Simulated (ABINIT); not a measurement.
System: CaInCl3, space group Pm-3m.

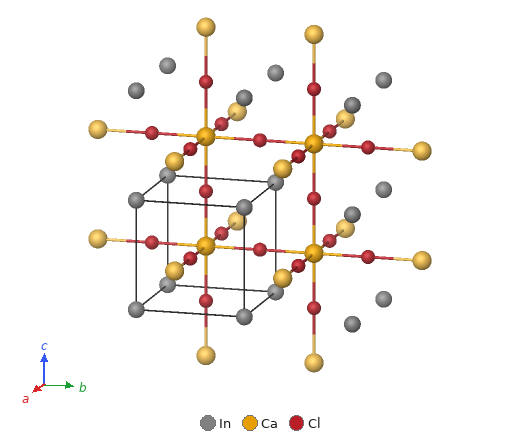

The structure (indium grey, calcium orange, chlorine red). 1×2×2 cells are drawn. Some periodic images of atoms are drawn too.

```xyz
5
Lattice="5.1781 0.0000 0.0000 0.0000 5.1781 0.0000 0.0000 0.0000 5.1781" Properties=species:S:1:pos:R:3 pbc="T T T"
In    0.0000    0.0000    0.0000
Ca    2.5890    2.5890    2.5890
Cl    2.5890    2.5890    0.0000
Cl    2.5890    0.0000    2.5890
Cl    0.0000    2.5890    2.5890
```

Method: DFT LDA, scalar-relativistic, plane waves, PseudoDojo norm-conserving pseudopotentials (ABINIT 10.8.3). Settings: cutoff 31 Ha, 4×4×4 k-mesh, nonlocal form spherical harmonics, fixed occupations, q point (0, 0, 0), field response on, tolvrs 1.00e-10.

The structure was built from a prototype and need not be the compound's stable phase.

Question: What does the calculation give for the Born charge (rows field, columns displacement), before the sum rule?

Neutrality makes the Born charges add up to zero, which they do to 0.01 e. The most electronegative element, Cl, alone carries negative charge. Symmetry leaves 3 kinds of site among the 5 atoms, and equivalent atoms share their principal values. Mean Born charge (rows field, columns displacement), before the sum rule: In1 1.94, Ca2 2.43, Cl3 -1.45 e.

Born charge (rows field, columns displacement), before the sum rule (e), principal values of the symmetric part by kind of site:

| atom | atoms with these values | low | middle | high | mean |
| --- | --- | --- | --- | --- | --- |
| In1 | 1 | 1.94 | 1.94 | 1.94 | 1.94 |
| Ca2 | 1 | 2.43 | 2.43 | 2.43 | 2.43 |
| Cl3 | 3 | -1.91 | -1.23 | -1.23 | -1.45 |

In full for In1:

```
1.94 0.00 0.00
0.00 1.94 0.00
0.00 0.00 1.94
```

Measured cost of this study's runs, whether or not they are used above (ABINIT, LDA, CaInCl3, 5 atoms, k-mesh 4×4×4, cutoff 31 Ha), all on 4 MPI ranks of Arm Neoverse V2, shared host:

| run | wall time |
| --- | --- |
| single point | 16 s |
| zone-centre linear response | 6.2 min |

Each time is that of one step. Some steps read the files of earlier runs, which need not all be listed here.

[Host names and launcher messages were left out of these logs when they were recorded.]

[Logs are printed without paths, hosts, clocks, repeated set-up lines and the standing remarks that a program may print on its own settings, such as how far it seeks lower states.]

[Hosts, paths, dates, database ids (printed as entryN), source tags and the programs' standing remarks are cut or masked in the printed files.]
